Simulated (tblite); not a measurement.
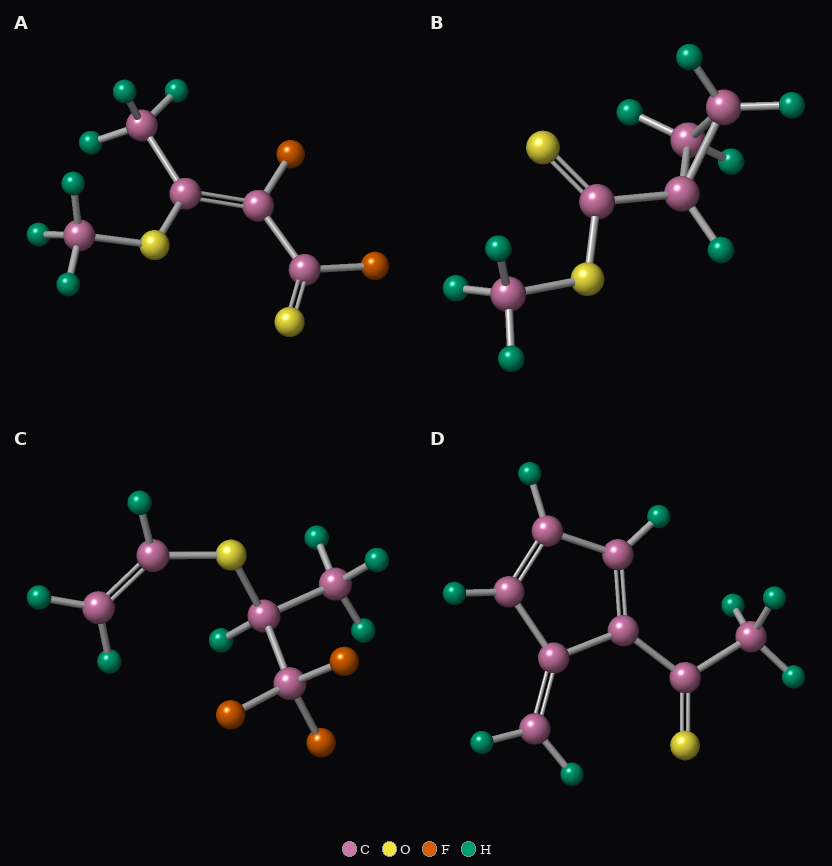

Simulated data, not a measurement (program: tblite).

```xyz
15
charge 0, multiplicity 1
C     2.7704    0.0492    0.0618
O     1.4964   -0.5149    0.3383
C     0.4356    0.1881   -0.0944
O     0.5282    1.2349   -0.6833
C    -0.8302   -0.4985    0.2527
C    -1.9837   -0.3668   -0.7119
C    -2.0253    0.3633    0.5808
H     2.8610    1.0311    0.5312
H     3.5034   -0.6397    0.4732
H     2.9093    0.1612   -1.0156
H    -0.6927   -1.4300    0.7834
H    -2.6180   -1.2283   -0.8507
H    -1.8004    0.2076   -1.6070
H    -2.6889    0.0199    1.3591
H    -1.8697    1.4309    0.5604
```

> Which picture belongs to the input above?

B. The file holds C5H8O2, `COC(=O)C1CC1`.
